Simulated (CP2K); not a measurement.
# C2H9AlFSi− (SMILES F[CH2][AlH2-][CH2][SiH3]): PM6

What is the vertical ionisation energy of C2H9AlFSi− at PM6? 

The calculation is run with CP2K 2026.2.

3 further runs of the same task are left out: 1 that didn't finish, 2 set aside as unsound or not needed.

**1. The structure to begin with**

C2H9AlFSi−: 14 atoms, total charge -1, spin state singlet. As SMILES, `F[CH2][AlH2-][CH2][SiH3]`. Geometry: a GFN2-xTB relaxation, a rough one for these elements and not checked as a minimum. This is one conformer, not always the lowest.

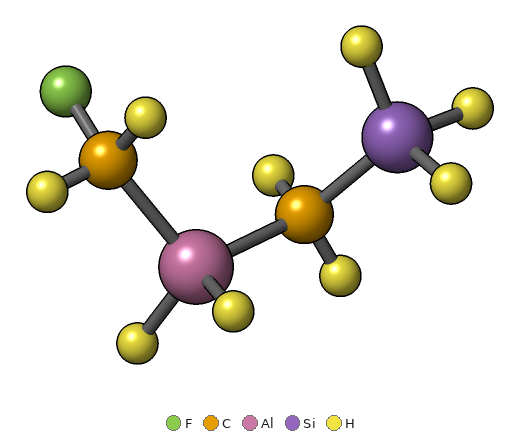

The structure, seen from a chosen angle (fluorine green, carbon amber, aluminium pink, silicon purple, hydrogen yellow).

**2. Energy and forces at PM6**

Contents of mol.inp:

```
&FORCE_EVAL
   METHOD Quickstep
   &DFT
      CHARGE -1
      ! Quickstep
      &QS
         METHOD PM6
         EPS_DEFAULT 1.0E-10
         &SE
            &COULOMB
               CUTOFF [angstrom] 50
               RC_RANGE [angstrom] 0
            &END
            &EXCHANGE
               CUTOFF [angstrom] 50
               RC_RANGE [angstrom] 0
            &END
         &END
      &END
      &POISSON
         PERIODIC NONE
         POISSON_SOLVER ANALYTIC
      &END
      &SCF
         SCF_GUESS ATOMIC
         EPS_SCF 1.0E-06
         MAX_SCF 80
         &DIAGONALIZATION
            ALGORITHM STANDARD
         &END
         &MIXING
            METHOD DIRECT_P_MIXING
            ALPHA 0.4
         &END
      &END
      ! extra output
      &PRINT
         &MOMENTS
            PERIODIC F
            REFERENCE COM
            MAX_MOMENT 1
         &END
         &MO ON
            ENERGIES T
            OCCUPATION_NUMBERS T
            NDIGITS 6
            &EACH
               QS_SCF 0
            &END
            ADD_LAST NUMERIC
         &END
         &HIRSHFELD OFF
         &END
      &END
   &END
   ! atoms, cell and kinds
   &SUBSYS
      ! box in angstrom
      &CELL
         ABC 14.1 13.7 16.1
         PERIODIC NONE
      &END
      &COORD
         UNIT bohr
         F     -4.3252996     0.8562349     3.4423818
         C     -1.8603409     1.8860223     3.2778622
         Al     1.2841445    -0.2061502     2.2608116
         C      0.7399979    -2.1117500    -1.0683567
         Si     0.3312312    -0.3162268    -4.0877800
         H     -1.5538840     2.7432587     5.1615601
         H     -2.0818924     3.5190291     1.9889367
         H      3.3747107     1.9852896     2.0121237
         H      2.0219314    -2.1808006     4.4313133
         H      2.3590963    -3.3984646    -1.3097881
         H     -0.9089205    -3.3618417    -0.8506224
         H     -1.9412212     1.2840878    -4.1723074
         H      0.0527801    -1.9898438    -6.3384627
         H      2.5076855     1.2911743    -4.7476723
      &END
      &TOPOLOGY
         &CENTER_COORDINATES
         &END
      &END
   &END
   &PRINT
      &FORCES ON
      &END
   &END
&END

&GLOBAL
   PROJECT mol
   RUN_TYPE ENERGY_FORCE
   PRINT_LEVEL MEDIUM
&END
```

Run with:

```console
$ OMP_NUM_THREADS=1 cp2k.psmp -i mol.inp -o mol.out
```

Output:

```text
CP2K| version string:                                       CP2K version 2026.2
[...]
 GLOBAL| Method name                                                        CP2K
[...]
 GLOBAL| Run type                                                   ENERGY_FORCE
[...]
                             - Atoms:                                         14
[...]
                             - Spherical basis functions:                     39
[...]
 Number of electrons:                                                         32
[...]
     1 P_Mix/Diag. 0.40E+00    0.0     0.78136853       -27.4130023428 -2.74E+01
[...]
    19 DIIS/Diag.  0.11E-06    0.0     0.00000015       -35.3705597366 -1.50E-12
  *** SCF run converged in    19 steps ***
  Core-core repulsion energy [eV]:                           1958.27402924974399
  Core Hamiltonian energy [eV]:                             -1575.55605957740158
  Two-electron integral energy [eV]:                        -2690.39969577490547
  Electronic energy [eV]:                                   -2920.75590746485432
  Total energy [eV]:                                         -962.48187821511056
  Atomic reference energy [eV]:                               960.39524341650247
  Heat of formation [kcal/mol]:                               -48.11894539346127
[...]
 SE_DIPOLE| Moment [Debye]          0.83508516      -0.09011584       2.61800890
 SE_DIPOLE| Derivative [a.u.]       0.00000000       0.00000000       0.00000000
 ENERGY| Total FORCE_EVAL ( QS ) energy [hartree]            -35.370559736645411
 FORCES| Atomic forces [hartree/bohr]
 FORCES|   Atom     x               y               z               |f|
 FORCES|      1  3.77542857E-02 -1.25834407E-03 -6.41075407E-03   3.83153662E-02
 FORCES|      2 -1.70437954E-02  9.51613168E-03  4.81673928E-03   2.01059370E-02
 FORCES|      3 -1.86244391E-02  6.28738764E-03 -1.13882994E-02   2.27177098E-02
 FORCES|      4 -2.48906751E-03  5.13845669E-03 -3.27359482E-02   3.32301294E-02
 FORCES|      5  6.03826440E-03 -9.75325150E-03  4.19519190E-02   4.34919539E-02
 FORCES|      6  2.06615746E-03 -7.30174594E-03 -1.55317062E-03   7.74576267E-03
 FORCES|      7  1.59969907E-03 -7.80621060E-03 -2.89907162E-03   8.47942081E-03
 FORCES|      8 -5.76255359E-03 -5.72047651E-03 -2.01432845E-03   8.36590668E-03
 FORCES|      9 -4.33157927E-03  2.41801259E-03 -6.04670125E-03   7.82125053E-03
 FORCES|     10  4.05775630E-03  1.87288072E-03  5.81793007E-03   7.33630552E-03
 FORCES|     11 -3.17429513E-03  2.68872536E-03  7.96852600E-03   8.98903778E-03
 FORCES|     12 -2.99572127E-03  2.95971200E-03 -1.36669267E-04   4.21342136E-03
 FORCES|     13  4.15277445E-04 -1.58631242E-03  3.31087547E-03   3.69469063E-03
[...]
```

It took 0.28 s on 1 thread of Arm Neoverse V1, shared host.

**3. Doublet neutral C2H9AlFSi**

Contents of gas.inp:

```
&GLOBAL
    PROJECT_NAME gas
    RUN_TYPE ENERGY_FORCE
    PRINT_LEVEL MEDIUM
&END GLOBAL
&FORCE_EVAL
    METHOD Quickstep
    &DFT
        CHARGE 0
        MULTIPLICITY 2
        UKS T
        &QS
            METHOD PM6
            EPS_DEFAULT 1.0E-10
            &SE
                &COULOMB
                    CUTOFF [angstrom] 50
                    RC_RANGE [angstrom] 0
                &END COULOMB
                &EXCHANGE
                    CUTOFF [angstrom] 50
                    RC_RANGE [angstrom] 0
                &END EXCHANGE
            &END SE
        &END QS
        &POISSON
            PERIODIC NONE
            POISSON_SOLVER ANALYTIC
        &END POISSON
        &SCF
            SCF_GUESS ATOMIC
            EPS_SCF 1.0E-06
            MAX_SCF 150
            ADDED_MOS 4
            &DIAGONALIZATION
                ALGORITHM STANDARD
            &END DIAGONALIZATION
            &MIXING
                METHOD DIRECT_P_MIXING
                ALPHA 0.4
            &END MIXING
        &END SCF
        &PRINT
            &MOMENTS
                PERIODIC F
                REFERENCE COM
                MAX_MOMENT 1
            &END MOMENTS
            &MO ON
                ENERGIES T
                OCCUPATION_NUMBERS T
                NDIGITS 6
                &EACH
                    QS_SCF 0
                &END EACH
                ADD_LAST NUMERIC
            &END MO
            &HIRSHFELD OFF
            &END HIRSHFELD
        &END PRINT
    &END DFT
    &SUBSYS
        &CELL
            ABC [angstrom] 14.1 13.7 16.1
            PERIODIC NONE
        &END CELL
        &COORD
            UNIT bohr
            F     -4.3252996     0.8562349     3.4423818
            C     -1.8603409     1.8860223     3.2778622
            Al     1.2841445    -0.2061502     2.2608116
            C      0.7399979    -2.1117500    -1.0683567
            Si     0.3312312    -0.3162268    -4.0877800
            H     -1.5538840     2.7432587     5.1615601
            H     -2.0818924     3.5190291     1.9889367
            H      3.3747107     1.9852896     2.0121237
            H      2.0219314    -2.1808006     4.4313133
            H      2.3590963    -3.3984646    -1.3097881
            H     -0.9089205    -3.3618417    -0.8506224
            H     -1.9412212     1.2840878    -4.1723074
            H      0.0527801    -1.9898438    -6.3384627
            H      2.5076855     1.2911743    -4.7476723
        &END COORD
        &TOPOLOGY
            &CENTER_COORDINATES
            &END CENTER_COORDINATES
        &END TOPOLOGY
    &END SUBSYS
    &PRINT
        &FORCES ON
        &END FORCES
    &END PRINT
&END FORCE_EVAL
```

Run with:

```console
$ OMP_NUM_THREADS=1 cp2k.psmp -i gas.inp -o gas.out
```

Output:

```text
CP2K| version string:                                       CP2K version 2026.2
[...]
 GLOBAL| Method name                                                        CP2K
[...]
 GLOBAL| Run type                                                   ENERGY_FORCE
[...]
                             - Atoms:                                         14
[...]
                             - Spherical basis functions:                     39
[...]
 Number of electrons:                                                         16
[...]
     1 P_Mix/Diag. 0.40E+00    0.0     0.38180492       -27.8797624319 -2.79E+01
[...]
    39 DIIS/Diag.  0.51E-06    0.0     0.00000087       -35.1906379297 -6.74E-12
  *** SCF run converged in    39 steps ***
  Core-core repulsion energy [eV]:                           1958.27402924974399
  Core Hamiltonian energy [eV]:                             -1547.41244879396459
  Two-electron integral energy [eV]:                        -2736.89507463425298
  Electronic energy [eV]:                                   -2915.85998611109108
  Total energy [eV]:                                         -957.58595686134731
  Atomic reference energy [eV]:                               960.39524341650247
  Heat of formation [kcal/mol]:                                64.78369211146527
[...]
 SE_DIPOLE| Moment [Debye]         -1.97591853       2.75159701       4.35351419
 SE_DIPOLE| Derivative [a.u.]       0.00000000       0.00000000       0.00000000
 ENERGY| Total FORCE_EVAL ( QS ) energy [hartree]            -35.190637929674629
 FORCES| Atomic forces [hartree/bohr]
 FORCES|   Atom     x               y               z               |f|
 FORCES|      1  4.52275181E-02 -8.76910249E-04 -8.07557604E-03   4.59511947E-02
 FORCES|      2 -1.77702800E-02 -2.22354535E-03 -5.33576661E-03   1.86868245E-02
 FORCES|      3 -2.20560896E-02  7.42378976E-02  3.28966295E-02   8.41422888E-02
 FORCES|      4 -5.80166646E-03 -4.08386793E-02 -3.96255696E-02   5.71982764E-02
 FORCES|      5  1.05588486E-03  2.87735553E-02  8.58311694E-03   3.00450042E-02
 FORCES|      6  4.81484055E-03 -7.71458142E-03 -1.13281162E-03   9.16409942E-03
 FORCES|      7  1.77043392E-03 -6.05720983E-03 -2.10184399E-03   6.65146415E-03
 FORCES|      8 -6.98660274E-03 -1.03464813E-02 -5.48075820E-03   1.36345518E-02
 FORCES|      9 -2.78588762E-03 -1.64479125E-02 -1.21175998E-02   2.06187104E-02
 FORCES|     10  9.14424880E-03 -3.92131737E-03  4.77550662E-03   1.10362802E-02
 FORCES|     11 -9.08636809E-03 -3.36925417E-03  6.30875713E-03   1.15634932E-02
 FORCES|     12 -2.31366617E-03 -4.09914372E-04  5.17806238E-03   5.68624753E-03
 FORCES|     13  1.56709556E-03 -9.91927260E-03  1.14345661E-02   1.52183133E-02
[...]
```

Run time: 0.38 s. Hardware: 1 thread of Arm Neoverse V1, shared host.

**4. Outcome**

Level: PM6.

| quantity | value |
| --- | --- |
| singlet C2H9AlFSi−: total energy | -35.37056 Eh |
| singlet C2H9AlFSi−: HOMO energy | -5.34 eV |
| singlet C2H9AlFSi−: heat of formation at this unrelaxed shape | -48.1 kcal/mol |
| singlet C2H9AlFSi−: largest force on an atom | 2.236 eV/Å |
| doublet neutral C2H9AlFSi: total energy | -35.19064 Eh |
| doublet neutral C2H9AlFSi: dipole moment | 5.52 D |
| doublet neutral C2H9AlFSi: HOMO energy (highest over α and β) | -9.68 eV |
| doublet neutral C2H9AlFSi: LUMO energy (lowest over α and β) | -4.36 eV |
| doublet neutral C2H9AlFSi: heat of formation at this unrelaxed shape | 64.8 kcal/mol |
| doublet neutral C2H9AlFSi: largest force on an atom | 4.327 eV/Å |
| vertical detachment energy (to the doublet neutral) | 4.896 eV |

The vertical ionisation energy comes to 4.90 eV (113 kcal/mol). The largest force (singlet C2H9AlFSi−) is 2.24 eV/Å: the shape isn't a stationary point for this species at this level.
